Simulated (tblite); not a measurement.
Frequency calculation, with input and output: C4H11N2OSi

- system: C4H11N2OSi, multiplicity 2, SMILES [CH2]N(C)[SiH2]NC(C)=O
- method: GFN2-xTB harmonic vibrations, gas phase (tblite 0.8.0)

It belongs to a series of runs on one base structure; here: H removed from sp3 C.

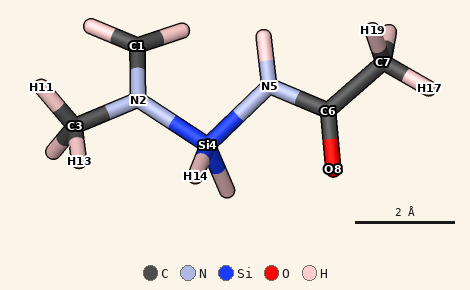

*The structure as given in the input (stick view, seen at a tilt; atoms are numbered from 1 in the order of the input).*

Bond lengths as drawn: C–C 1.51 Å, C–H 1.07 to 1.09 Å, C–N 1.35 to 1.44 Å, C–O 1.22 Å, H–N 1.01 Å, H–Si 1.46 to 1.47 Å and N–Si 1.74 to 1.75 Å.

**The input**
```
{"job": {"kind": "ir", "xc": "GFN2-xTB", "basis": "xTB"}, "charge": 0, "multiplicity": 2}
C     -2.050394     1.092003    -0.045941
N     -1.696820    -0.221740    -0.220781
C     -2.796200    -1.148434    -0.303691
Si    -0.105716    -0.760326    -0.664600
N      0.950386     0.319094     0.218975
C      2.258128     0.035437     0.069754
C      3.235129     0.896132     0.831765
O      2.580589    -0.888027    -0.652133
H     -1.319292     1.853130    -0.220986
H     -3.087735     1.347433     0.030662
H     -3.514837    -0.953404     0.494158
H     -3.313988    -1.056312    -1.263213
H     -2.429923    -2.166668    -0.210211
H      0.015262    -2.122061    -0.163552
H      0.190407    -0.596493    -2.091068
H      0.663348     1.064752     0.831185
H      4.252014     0.627401     0.561236
H      3.064069     1.947333     0.608824
H      3.095771     0.739999     1.900035
```

The first line tells a small driver script what to run in tblite; the rest is the geometry in Å.

Run as:
```bash
OMP_NUM_THREADS=1 python <driver script> task.json out
```

**Log**
```
mode    cm-1     km/mol
  1      49.2      5.91
  2      68.5      9.55
  3      74.9      4.38
  4      93.4      5.90
  5     119.2      2.25
  6     134.8      3.55
  7     150.8      4.59
  8     231.8     29.13
  9     262.0      6.65
 10     281.4      1.28
 11     343.9     11.68
 12     372.8     25.62
 13     413.1     12.89
 14     506.7    180.15
 15     524.9     17.76
 16     571.3     22.23
 17     584.6     15.44
 18     640.7      9.15
 19     692.5     29.11
 20     743.7    209.32
 21     780.3    239.80
 22     831.0     74.80
 23     958.1      9.82
 24     995.1      2.52
 25     998.3     13.67
 26    1003.2     26.00
 27    1065.7     26.37
 28    1093.7      2.75
 29    1174.6      2.96
 30    1253.7     79.69
 31    1345.7     10.54
 32    1365.7     55.36
 33    1388.9    560.48
 34    1411.7      6.68
 35    1428.5      4.42
 36    1456.7      9.22
 37    1466.7      8.92
 38    1479.6      4.48
 39    1495.6      4.86
 40    1712.0    436.95
 41    2228.1    298.83
 42    2328.9    208.61
 43    2929.5     50.84
 44    2979.0     36.36
 45    3020.0     13.91
 46    3025.7      9.90
 47    3042.9     26.17
 48    3063.0      9.02
 49    3140.9     19.74
 50    3185.0     50.34
 51    3472.4      2.47
```

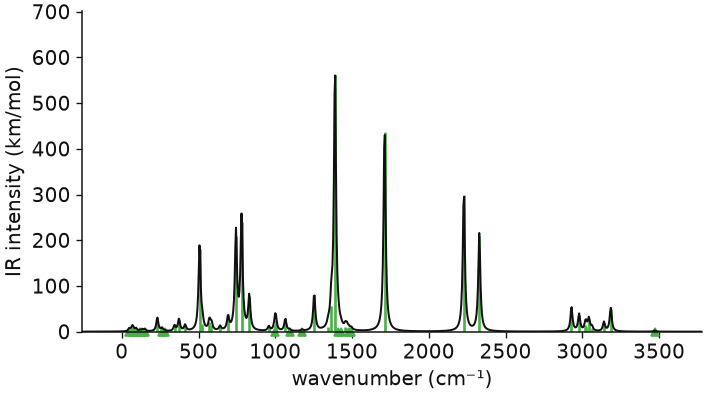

*Harmonic infrared spectrum, unscaled: sticks (degenerate modes added up, dark ones marked on the axis) with a Lorentzian envelope of 16 cm⁻¹ full width, scaled to the tallest stick.*

51 modes from 49 to 3472 cm⁻¹, none imaginary. The strongest line is at 1389 cm⁻¹ (560 km/mol).

**Key numbers**

- outcome: converged
- total energy: −702.3122 eV
- zero-point energy: 91.4640 kcal/mol
- hardware: 1 CPU thread, shared host
- wall time: 1.1 s
- peak memory: 0.18 GiB

Hardware: one thread of Arm Neoverse N1. The machine was shared with other jobs.
